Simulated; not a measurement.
Single-point calculation, with input and output: CCl4

- system: CCl4 (carbon tetrachloride)
- method: BCCD(T)/def2-SVP, RHF

A bond length was changed on purpose from its optimised value.

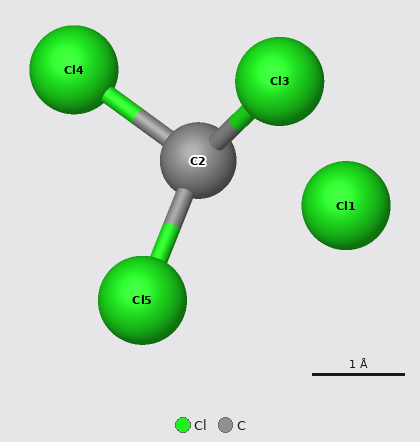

*The structure (ball-and-stick view, seen at a tilt; atoms are numbered from 1 in the order of the input). Sticks are drawn by distance; a stretched bond gets none, so the picture shows separate pieces.*

**Results in brief**

```tsv
quantity	value
outcome	converged
total energy	−1875.871084 hartree
SCF energy	−1875.098446 hartree
MP2 energy	−1875.797371 hartree
correlation energy	−0.772637 hartree
(T) correction	−0.031564 hartree
basis functions	86
T1 diagnostic	0.016
SCF solution under orbital rotations	stable within restricted orbitals
hardware	1 thread of Intel Xeon (Granite Rapids), 16 GiB of memory available, shared host
wall time	14 s
peak memory	0.48 GiB
```

**Input**
```yaml
crystal:
  periodic: [false, false, false]
  atoms:
    - symbol: Cl
      position_ang: [-1.001996, 0.220382, 2.436977]
    - symbol: C
      position_ang: [-0.000030, 0.000120, -0.000100]
    - symbol: Cl
      position_ang: [1.442040, -1.012680, 0.047270]
    - symbol: Cl
      position_ang: [-1.198720, -0.733970, -1.063930]
    - symbol: Cl
      position_ang: [0.424690, 1.599560, -0.607850]
basis:
  gaussian:
    orbitals: def2-SVP
scf:
  omitted_lower_state_checks: [cluster_reference, increment]
correlation:
  method: bccd_t
  frozen_orbitals: {C: 1, Cl: 5}
accuracy: high
```

Command:
```bash
dft run input.yaml --threads 1 --pin off --max-ram 3480MiB --events-out events.jsonl --progress --plain --runs-dir runs
```

**Log**
```
Functional definition: HF
  name "HF"
  exchange = exact_x
  correlation = 0
these checks for a lower state are left out or cut short: cluster_reference, increment
1707 factors; integrals over basis functions are off by at most 3.3e-9 eV
mean field evaluation 1: about -51017.1807 eV, gradient 4.3e1 eV
mean field evaluation 2: about -51017.6078 eV, gradient 4.4e1 eV
mean field evaluation 4: about -51023.9011 eV, gradient 4.0e0 eV
mean field evaluation 8: about -51024.0272 eV, gradient 3.1e-1 eV
mean field evaluation 16: about -51024.0281 eV, gradient 5.1e-7 eV
mean field -51024.02806874 eV, -1875.0984461978 hartree, gradient 3.0e-8 eV, S^2 0.000000; 1 other end points of the search recorded, 0 dependent functions left out; unrestricted orbitals would lower it
21 core orbitals not correlated: weight in the atoms' cores, before any rotation towards them, 1.000 or more for the frozen orbitals, at most 0.000 for the correlated occupied ones
reference -51024.02806874 eV, -1875.0984461978 hartree; 16, 16 occupied and 49, 49 virtual orbitals, 1707 factors
second order -19.01871454 eV of doubles, -0.00000000 eV of singles
cycle   1  -19.38486983 eV  change   -3.7e-1 eV  update   1.4e-1
cycle   2  -19.91085849 eV  change   -5.3e-1 eV  update   8.0e-2
cycle   3  -20.15280747 eV  change   -2.4e-1 eV  update   4.0e-2
cycle   4  -20.16950174 eV  change   -1.7e-2 eV  update   1.4e-2
cycle   5  -20.16502237 eV  change    4.5e-3 eV  update   7.2e-3
cycle   6  -20.16534028 eV  change   -3.2e-4 eV  update   2.7e-3
cycle   7  -20.16465350 eV  change    6.9e-4 eV  update   1.2e-3
cycle   8  -20.16509633 eV  change   -4.4e-4 eV  update   4.2e-4
cycle   9  -20.16557211 eV  change   -4.8e-4 eV  update   1.7e-4
cycle  10  -20.16562592 eV  change   -5.4e-5 eV  update   4.5e-5
cycle  11  -20.16563217 eV  change   -6.2e-6 eV  update   1.6e-5
cycle  12  -20.16563976 eV  change   -7.6e-6 eV  update   6.9e-6
cycle  13  -20.16564228 eV  change   -2.5e-6 eV  update   2.8e-6
cycle  14  -20.16564290 eV  change   -6.2e-7 eV  update   1.1e-6
cycle  15  -20.16564405 eV  change   -1.1e-6 eV  update   4.5e-7
cycle  16  -20.16564364 eV  change    4.1e-7 eV  update   1.8e-7
cycle  17  -20.16564377 eV  change   -1.3e-7 eV  update   1.6e-7
cycle  18  -20.16564274 eV  change    1.0e-6 eV  update   2.2e-7
cycle  19  -20.16564291 eV  change   -1.7e-7 eV  update   9.0e-8
cycle  20  -20.16564273 eV  change    1.8e-7 eV  update   6.1e-8
cycle  21  -20.16564266 eV  change    6.7e-8 eV  update   4.2e-8
cycle  22  -20.16564262 eV  change    3.9e-8 eV  update   2.9e-8
cycle  23  -20.16564262 eV  change   -1.4e-9 eV  update   1.7e-8
cycle  24  -20.16564264 eV  change   -2.0e-8 eV  update   1.3e-8
cycle  25  -20.16564267 eV  change   -2.4e-8 eV  update   8.2e-9
cycle  26  -20.16564267 eV  change   -2.7e-9 eV  update   2.6e-9
perturbative correction -0.85889063 eV, -0.0315636485 hartree
Total energy: -51045.05260204 eV, -1875.8710835456 hartree
Checks for a lower state left out: cluster_reference, increment
```
